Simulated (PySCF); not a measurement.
## C3H5BO2: excited-state calculation

C3H5BO2, computed with TDDFT PBE0/def2-SVPD, vertical, IEF-PCM cyclohexane (non-equilibrium linear response), core orbitals frozen in the response (PySCF 2.14.0).

The geometry comes from this level: GFN2-xTB. It belongs to a series of runs on one base structure; here: solvent cyclohexane; PBE0/def2-SVPD; 25 states; damp 0.1; guess huckel.

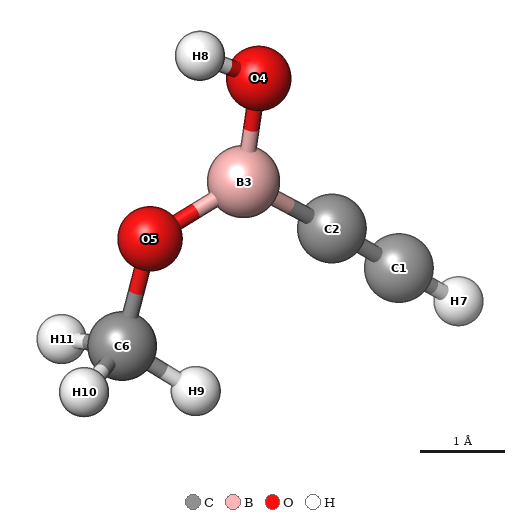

*The input geometry (ball-and-stick view, seen at a tilt; atoms are numbered from 1 in the order of the input).*

Key numbers:

| quantity | value |
| --- | --- |
| outcome | converged |
| total energy | −292.127997 hartree |
| HOMO | −8.40 eV |
| LUMO | −0.56 eV |
| dipole moment | 1.91 D |
| mean polarisability | 61.01 a.u. |
| lowest singlet excitation | 5.79 eV |
| hardware | 1 CPU thread, shared host |
| wall time | 71 s |
| peak memory | 0.75 GiB |

Remarks:

Settings noted for this run: solvent cyclohexane; PBE0/def2-SVPD; 25 states; damp 0.1; guess huckel.

The input:
```
{"job": {"kind": "uv", "xc": "PBE0", "basis": "def2-SVPD", "solvent": "cyclohexane", "nstates": 25, "ntriplets": 2, "tda": false, "scf": {"damp": 0.1, "guess": "huckel"}}, "charge": 0, "multiplicity": 1}
C      2.264046    -0.917404     0.279632
C      1.411657    -0.086248     0.115672
B      0.286207     0.936410    -0.101639
O      0.595408     2.251199    -0.137198
O     -1.020017     0.588207    -0.256995
C     -1.495730    -0.732525    -0.255283
H      3.024468    -1.629766     0.423392
H     -0.163969     2.817779    -0.274833
H     -0.804108    -1.407914     0.254465
H     -2.462294    -0.742811     0.252254
H     -1.630243    -1.074257    -1.285510
```

The first line tells a small driver script what to run in PySCF; the rest is the geometry in Å.

Run as:
```bash
OMP_NUM_THREADS=1 python <driver script> task.json out
```

Log:
```
damping 0.10 in the first 6 cycles
final grid: 94112 points
cycle   1  E = -290.2412335820  dE = -4.510e-01  |g| = 2.955e+00  |ddm| = 1.191e+01
cycle   2  E = -290.3006806534  dE = -5.945e-02  |g| = 2.909e+00  |ddm| = 7.628e+00
cycle   3  E = -285.3453945308  dE =  4.955e+00  |g| = 4.743e+00  |ddm| = 6.336e+00
cycle   4  E = -262.4377042863  dE =  2.291e+01  |g| = 7.504e+00  |ddm| = 2.523e+01
cycle   5  E = -161.6430907495  dE =  1.008e+02  |g| = 1.547e+01  |ddm| = 1.297e+02
cycle   6  E = -197.3925891330  dE = -3.575e+01  |g| = 1.125e+01  |ddm| = 1.310e+02
cycle   7  E = -129.9995797464  dE =  6.739e+01  |g| = 1.438e+01  |ddm| = 5.368e+02
cycle   8  E = -274.3177485617  dE = -1.443e+02  |g| = 5.348e+00  |ddm| = 7.811e+02
cycle   9  E = -273.7500643022  dE =  5.677e-01  |g| = 6.611e+00  |ddm| = 5.926e+02
cycle  10  E = -289.9890368494  dE = -1.624e+01  |g| = 3.155e+00  |ddm| = 1.587e+01
cycle  11  E = -290.9123197310  dE = -9.233e-01  |g| = 2.319e+00  |ddm| = 4.017e+00
cycle  12  E = -291.8934654234  dE = -9.811e-01  |g| = 9.579e-01  |ddm| = 2.584e+00
cycle  13  E = -292.0271045341  dE = -1.336e-01  |g| = 6.512e-01  |ddm| = 1.893e+00
cycle  14  E = -292.1222737895  dE = -9.517e-02  |g| = 1.535e-01  |ddm| = 8.150e-01
cycle  15  E = -292.1278066527  dE = -5.533e-03  |g| = 2.837e-02  |ddm| = 2.185e-01
cycle  16  E = -292.1279686114  dE = -1.620e-04  |g| = 1.199e-02  |ddm| = 5.944e-02
cycle  17  E = -292.1279956729  dE = -2.706e-05  |g| = 2.487e-03  |ddm| = 1.372e-02
cycle  18  E = -292.1279971682  dE = -1.495e-06  |g| = 3.758e-04  |ddm| = 4.570e-03
cycle  19  E = -292.1279972023  dE = -3.411e-08  |g| = 1.212e-04  |ddm| = 1.025e-03
cycle  20  E = -292.1279972051  dE = -2.783e-09  |g| = 6.066e-05  |ddm| = 2.251e-04
cycle  21  E = -292.1279972060  dE = -9.529e-10  |g| = 8.884e-06  |ddm| = 9.965e-05
converged SCF energy = -292.1279972060

Static polarisability (au): isotropic 61.006, principal 44.586 61.452 76.979

Singlet excitations
state   eV       nm        f      main configurations
  1   5.7950    214.0   0.00008   H->L 0.80, H-1->L 0.17
  2   6.4011    193.7   0.05918   H-1->L 0.58, H->L+2 0.20, H->L 0.11
  3   6.9724    177.8   0.00019   H-1->L+2 0.65, H->L+2 0.13
  4   7.1081    174.4   0.09458   H-2->L 0.88
  5   7.4135    167.2   0.00200   H-3->L 0.97
  6   7.7358    160.3   0.03095   H->L+1 0.59, H-2->L+1 0.16, H-1->L+1 0.15
  7   7.8223    158.5   0.04719   H-1->L+1 0.61, H->L+1 0.24
  8   7.9175    156.6   0.00514   H-2->L+1 0.76, H-1->L+1 0.09
  9   8.1574    152.0   0.00303   H-2->L+2 0.88
 10   8.5222    145.5   0.05590   H->L+3 0.80, H->L+4 0.10
 11   8.5739    144.6   0.02126   H-4->L 0.57, H-1->L+3 0.35
 12   8.5908    144.3   0.04680   H-1->L+3 0.49, H-4->L 0.41
 13   8.6407    143.5   0.21479   H-3->L+1 0.65, H-3->L+2 0.12
 14   8.7632    141.5   0.02070   H-2->L+3 0.67, H->L+4 0.13, H-1->L+4 0.12
 15   8.7729    141.3   0.54550   H->L+2 0.26, H-5->L 0.19, H-3->L+1 0.15
 16   8.9137    139.1   0.01965   H-3->L+2 0.79, H-3->L+1 0.15
 17   9.0126    137.6   0.00174   H->L+4 0.65, H->L+3 0.10, H-1->L+4 0.08
 18   9.0703    136.7   0.00582   H-1->L+4 0.64, H-2->L+3 0.18
 19   9.2696    133.8   0.06377   H-5->L 0.62, H->L+5 0.09
 20   9.3079    133.2   0.00866   H-2->L+4 0.60, H->L+5 0.10, H-5->L 0.09
 21   9.4088    131.8   0.01031   H->L+5 0.56, H-1->L+5 0.17
 22   9.4742    130.9   0.05834   H-1->L+5 0.50, H-3->L+3 0.19, H-2->L+4 0.11
 23   9.4800    130.8   0.11477   H-3->L+3 0.68, H-1->L+5 0.11
 24   9.6456    128.5   0.01080   H->L+6 0.74
 25   9.6831    128.0   0.04879   H-4->L+1 0.86

Triplet excitations (Tamm-Dancoff, eV): 4.8669 5.2776
```

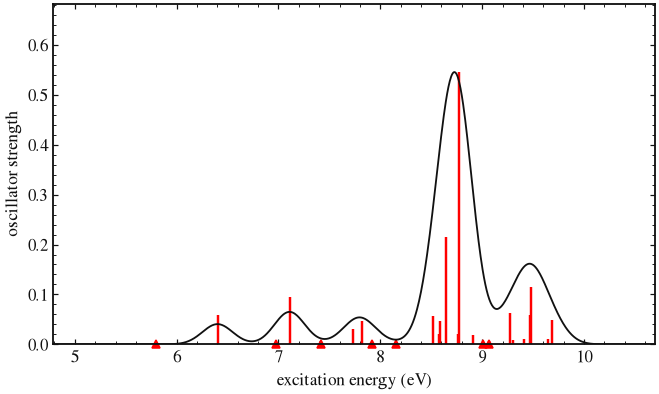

*Computed excitations as sticks (degenerate states added up, dark ones marked on the axis), with a Gaussian envelope of 0.35 eV full width at half maximum, scaled to the tallest.*

Of the 25 states the lowest lies at 5.79 eV (f = 0.000); the strongest line is at 8.77 eV, or 141 nm (f = 0.545).

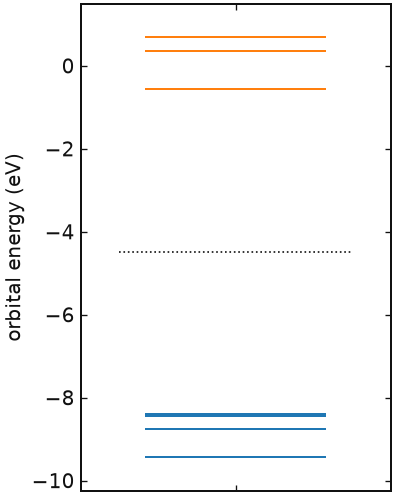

*Orbital energies near the frontier; the dotted line parts filled from empty levels, and levels within 0.02 eV of each other stand side by side.*

Highest filled −8.40 eV, lowest empty −0.56 eV, 7.84 eV apart.

Hardware used: one thread of AMD EPYC. The machine was shared with other jobs.
